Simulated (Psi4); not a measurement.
# MP3/def2-SVPD run of C2H2S (ethynethiol)

Aim: the vertical electron affinity of C2H2S (ethynethiol) at MP3/def2-SVPD, from 2 runs. 

The results are computed with Psi4 1.11.

7 further runs of the same task are left out: 5 that didn't finish, 2 set aside as unsound or not needed.

### Step 1. The molecule

C2H2S has 5 atoms, charge 0, and is taken as a singlet. As SMILES, `C#CS`. The coordinates come from a PBE0-D4/def2-TZVP relaxation.

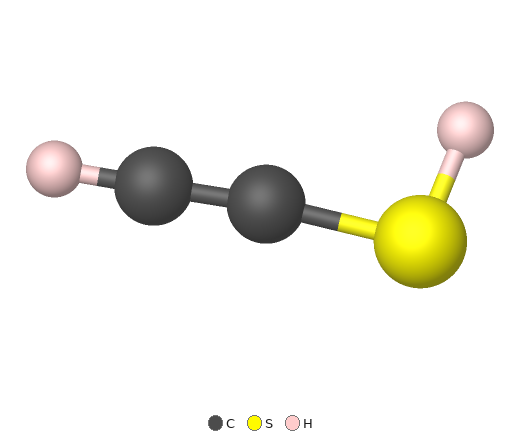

The structure, seen from a chosen angle (carbon dark grey, sulfur yellow, hydrogen pink).

### Step 2. A single-point energy at MP3/def2-SVPD

Input file input.json:

```json
{
 "schema_name": "qcschema_input",
 "schema_version": 1,
 "molecule": {
  "schema_name": "qcschema_molecule",
  "schema_version": 2,
  "symbols": ["C", "C", "S", "H", "H"],
  "geometry": [-2.26162423, -0.64628633, 0.00359048, 0.00132281, -0.42273173, 0.04932185, 3.17266119, -0.37340988, 0.15760316, -4.26473392, -0.8190073, -0.04119603, 3.44667148, 2.12235141, -0.24755412],
  "molecular_charge": 0,
  "molecular_multiplicity": 1,
  "fix_symmetry": "c1",
  "fix_com": true,
  "fix_orientation": true
 },
 "driver": "energy",
 "model": {
  "method": "mp3",
  "basis": "def2-SVPD"
 },
 "keywords": {
  "puream": true,
  "e_convergence": 1e-09,
  "d_convergence": 1e-08,
  "scf_type": "pk",
  "num_frozen_docc": 7,
  "mp_type": "conv"
 }
}
```

The run is started by

```
$ psi4 --qcschema input.json -n 1 --memory 1600MB
```

stdout:

```text
[...]
  Running in c1 symmetry.
[...]
  Nuclear repulsion =   78.999381590977592
[...]
  Multiplicity = 1
[...]
  Nalpha       = 15
  Nbeta        = 15
[...]
    Number of basis functions: 83
[...]
   @RHF iter   1:  -474.10511723564468   -5.45728e-01   3.60608e-03 ADIIS/DIIS
[...]
   @RHF iter  13:  -474.17302769254121   -3.01270e-12   3.29791e-09 DIIS
[...]
    Orbital Energies [Eh]
    ---------------------
    Doubly Occupied:
       1A    -91.971584     2A    -11.269372     3A    -11.250280
       4A     -9.002484     5A     -6.690867     6A     -6.689253
       7A     -6.687141     8A     -1.081705     9A     -0.976730
      10A     -0.731758    11A     -0.650854    12A     -0.545022
      13A     -0.484828    14A     -0.407323    15A     -0.352073
[...]
  @RHF Final Energy:  -474.17302769254121
   => Energetics <=
    Nuclear Repulsion Energy =             78.9993815909775918
    One-Electron Energy =                -808.7622680998201758
    Two-Electron Energy =                 255.5898588163013869
    Total Energy =                       -474.1730276925412113
[...]
 Multipole Moments:
 ------------------------------------------------------------------------------------
     Multipole            Electronic (a.u.)      Nuclear  (a.u.)        Total (a.u.)
 ------------------------------------------------------------------------------------
 L = 1.  Multiply by 2.5417464519 to convert [e a0] to [Debye]
 Dipole X            :        -36.5195322           36.3827081           -0.1368241
 Dipole Y            :         11.4195014          -11.0853223            0.3341791
 Dipole Z            :         -2.6109805            2.5503744           -0.0606061
 Magnitude           :                                                    0.3661552
[...]
	SCS-MP2 Total Energy (a.u.)        :  -474.56797880775781
	SOS-MP2 Total Energy (a.u.)        :  -474.56435248296822
[...]
	SOS-PI-MP2 Total Energy (a.u.)     :  -474.59445438992418
[...]
	MP2 Total Energy (a.u.)            :  -474.57523145733700
[...]
	SCS-MP3 Total Energy (a.u.)        :  -474.57305170665961
[...]
	MP3 Total Energy (a.u.)            :  -474.59552305294420
[...]
```

The result, in JSON:

```text
{
 "driver": "energy",
 "model": {
  "method": "mp3",
  "basis": "def2-SVPD"
 },
 "success": true,
 "return_result": -474.5955230529442,
 "properties": {
  "calcinfo_nbasis": 83,
  "calcinfo_nmo": 83,
  "calcinfo_nalpha": 15,
  "calcinfo_nbeta": 15,
  "calcinfo_natom": 5,
  "nuclear_repulsion_energy": 78.99938159097759,
  "return_energy": -474.5955230529442,
  "scf_one_electron_energy": -808.7622680998202,
  "scf_two_electron_energy": 255.5898588163014,
  "scf_dipole_moment": [-0.13682408088693876, 0.33417911008904433, -0.060606067825967],
  "scf_total_energy": -474.1730276925412,
  "scf_iterations": 13,
  "mp2_same_spin_correlation_energy": -0.1011846952365683,
  "mp2_opposite_spin_correlation_energy": -0.30101906955924496,
  "mp2_singles_energy": 0.0,
  "mp2_doubles_energy": -0.4022037647958132,
  "mp2_correlation_energy": -0.4022037647957859,
  "mp2_total_energy": -474.575231457337
 }
}
```

It took 7.8 s on 1 thread of AMD EPYC 7R43 (Zen 3), shared host; peak memory 0.54 GiB.

### Step 3. The doublet anion at the same level

Input file job.inp:

```
memory 1.6 GB

molecule geom {
  -1 2
  C     -2.26162423    -0.64628633     0.00359048
  C      0.00132281    -0.42273173     0.04932185
  S      3.17266119    -0.37340988     0.15760316
  H     -4.26473392    -0.81900730    -0.04119603
  H      3.44667148     2.12235141    -0.24755412
  units bohr
  symmetry c1
  no_reorient
  no_com
}

set {
  basis def2-SVPD
  reference uhf
  puream true
  e_convergence 1e-09
  d_convergence 1e-06
  scf_type pk
  num_frozen_docc 7
  maxiter 150
  mp_type conv
  guess sap
  orbital_optimizer_package ooo
}

e = energy("mp3")
```

The run is started by

```
$ psi4 job.inp job.out -n 1
```

job.out:

```text
[...]
  Running in c1 symmetry.
[...]
  Nuclear repulsion =   78.999381590977592
[...]
  Multiplicity = 2
[...]
  Nalpha       = 16
  Nbeta        = 15
[...]
    Number of basis functions: 83
[...]
   @UHF iter   1:  -472.01151224915282   -4.72012e+02   2.21265e-02 ADIIS+DIIS
[...]
   @UHF iter  85:  -474.10164606330750   -9.71568e-10   1.22990e-07 Converged
[...]
   @S^2 Observed:                7.521341760E-01
[...]
    Orbital Energies [Eh]
    ---------------------
    Alpha Occupied:
       1A    -91.781486     2A    -11.118938     3A    -11.089389
       4A     -8.815952     5A     -6.503177     6A     -6.501424
       7A     -6.499097     8A     -0.917540     9A     -0.815037
      10A     -0.581385    11A     -0.477311    12A     -0.371106
      13A     -0.321369    14A     -0.247776    15A     -0.184270
      16A      0.063246
    Alpha Virtual:
      17A      0.202148    18A      0.227567    19A      0.241654
      20A      0.244919    21A      0.290623    22A      0.319275
      23A      0.333070    24A      0.355060    25A      0.400791
[...]
  @UHF Final Energy:  -474.10164606330665
   => Energetics <=
    Nuclear Repulsion Energy =             78.9993815909775918
    One-Electron Energy =                -813.8520397166290650
    Two-Electron Energy =                 260.7510120623448415
    Total Energy =                       -474.1016460633066458
  UHF NO Occupations:
  HONO-2 :   14  A 1.9997692
  HONO-1 :   15  A 1.9995690
[...]
 Multipole Moments:
 ------------------------------------------------------------------------------------
     Multipole            Electronic (a.u.)      Nuclear  (a.u.)        Total (a.u.)
 ------------------------------------------------------------------------------------
 L = 1.  Multiply by 2.5417464519 to convert [e a0] to [Debye]
 Dipole X            :        -39.7869788           36.3827081           -3.4042707
 Dipole Y            :          9.4480726          -11.0853223           -1.6372498
 Dipole Z            :         -2.3819832            2.5503744            0.1683912
 Magnitude           :                                                    3.7812698
[...]
	SCS-MP2 Total Energy (a.u.)        :  -474.50828524415834
	SOS-MP2 Total Energy (a.u.)        :  -474.50282846618973
[...]
	SOS-PI-MP2 Total Energy (a.u.)     :  -474.53368865102686
[...]
	MP2 Total Energy (a.u.)            :  -474.51919880009535
[...]
	SCS-MP3 Total Energy (a.u.)        :  -474.51293924096160
[...]
	MP3 Total Energy (a.u.)            :  -474.53781478730843
[...]
```

Wall time 40 s (1 thread of AMD EPYC 7R43 (Zen 3), shared host); peak memory 0.51 GiB.

### Step 4. Results

Level: MP3/def2-SVPD, 7 core orbitals frozen.

| quantity | value |
| --- | --- |
| singlet C2H2S: total energy | -474.59552 Eh |
| singlet C2H2S: HOMO energy (Hartree–Fock orbitals) | -9.58 eV |
| singlet C2H2S: LUMO energy (Hartree–Fock orbitals) | 2.11 eV |
| singlet C2H2S: HOMO–LUMO gap (Hartree–Fock orbitals) | 11.69 eV |
| singlet C2H2S: correlation energy (7 core orbitals frozen) | -422.5 mEh |
| doublet anion: total energy | -474.53781 Eh |
| doublet anion: HOMO energy (Hartree–Fock orbitals) (highest over α and β) | 1.72 eV |
| doublet anion: LUMO energy (Hartree–Fock orbitals) (lowest over α and β) | 5.50 eV |
| doublet anion: correlation energy (7 core orbitals frozen) | -436.2 mEh |
| doublet anion: ⟨S²⟩ of the reference determinant | 0.752 |
| vertical electron affinity (to the doublet anion) | -1.570 eV |

The anion lies 1.57 eV (36 kcal/mol) above the neutral: the electron isn't bound at this level, and such a value depends on the basis. The HOMO (doublet anion) lies at positive energy, 1.72 eV: the electron is unbound at this level or held by a compact basis; values depend on the basis.
